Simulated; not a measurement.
# 46B₂O₃–32SiO₂–11MgO–11CaO (mol %) glass: distribution of bond angles

A 46B₂O₃–32SiO₂–11MgO–11CaO (mol %) glass at 2.36 g/cm³. The cell comes from a melt at 3000 K, run with Guillot and Sator's pair potential (2007) with the boron terms of Wang and co-workers (2018) and cooled to 300 K at 30 K/ps; the structure is a snapshot at 300 K.

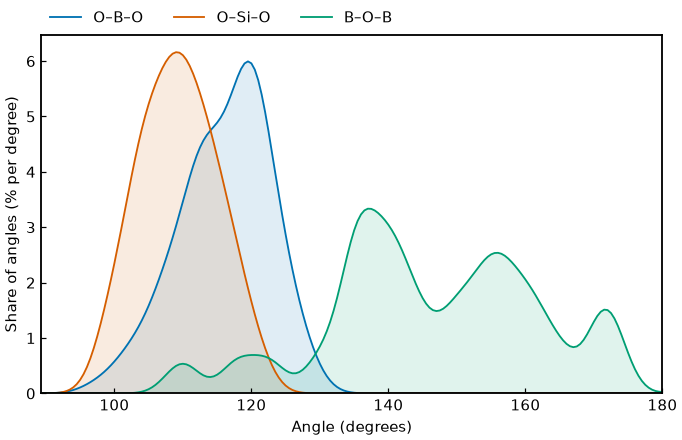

The O–B–O angles average 116.1° with a standard deviation of 6.4°; 27 of the 34 B atoms have three neighbours and 7 four, counted to 2.0 Å. The O–Si–O angles average 109.3° with a standard deviation of 5.5°; nearly all Si atoms have four neighbours. The B–O–B angles average 146.3° with a standard deviation of 15.4°. The curves are smoothed by 2.5°.

Unless a measurement is named, the values are calculated.

Cost of the run (SCF and DOS, PBE, Ca4Mg4Si12B34O83, 137 atoms, k-mesh 1×1×1, cutoff 420 eV): 39 s of wall time on 4 threads of Arm Neoverse V2, shared host.
